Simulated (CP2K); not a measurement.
# Core excitations of propanoic acid at the O K edge

The O K edge of one free molecule of propanoic acid (C₃H₆O₂), computed by linear-response time-dependent DFT in CP2K (PBE with 45 % exact exchange, aug-cc-pVDZ basis) at a relaxed geometry; the core level is corrected by the GW2X method. Each line is drawn as a Gaussian of 0.4 eV full width. Dashed lines mark the ionisation thresholds.

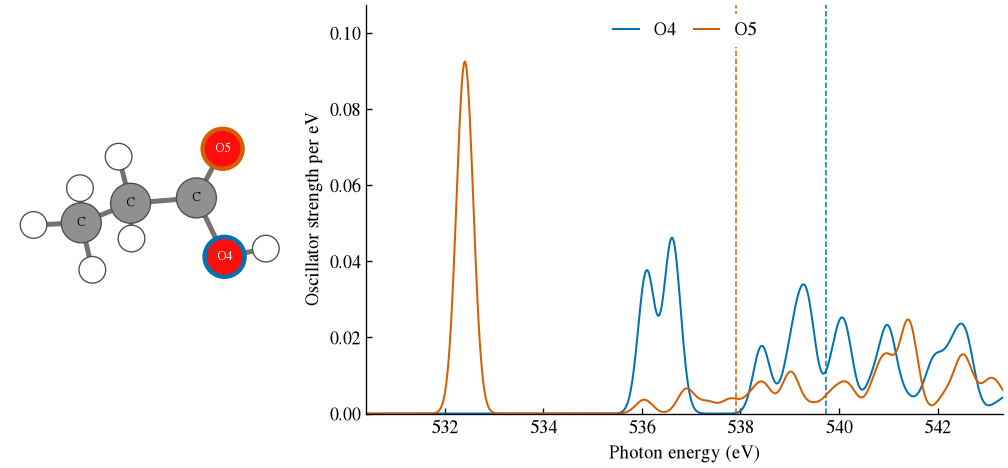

**Which O atom has its first maximum at the lowest photon energy?** O5 (bonded to C), at 532.4 eV.

**How far apart are the first maxima of O5 and O4?** 3.7 eV.

The level of O4 is the deepest: its ionisation energy, 539.7 eV, exceeds that of O5 by 1.8 eV. Vibrations and relativity are left out; lines and thresholds can be off by up to about 3 eV. Past the threshold the finite basis replaces the continuum by separate lines, which shouldn't be read one by one.

Run time: 22 s on 2 threads of Arm Neoverse V2, shared host (CP2K, core-level spectrum, PBEh(45%), all-electron, C3H6O2, 11 atoms, basis aug-cc-pVDZ).
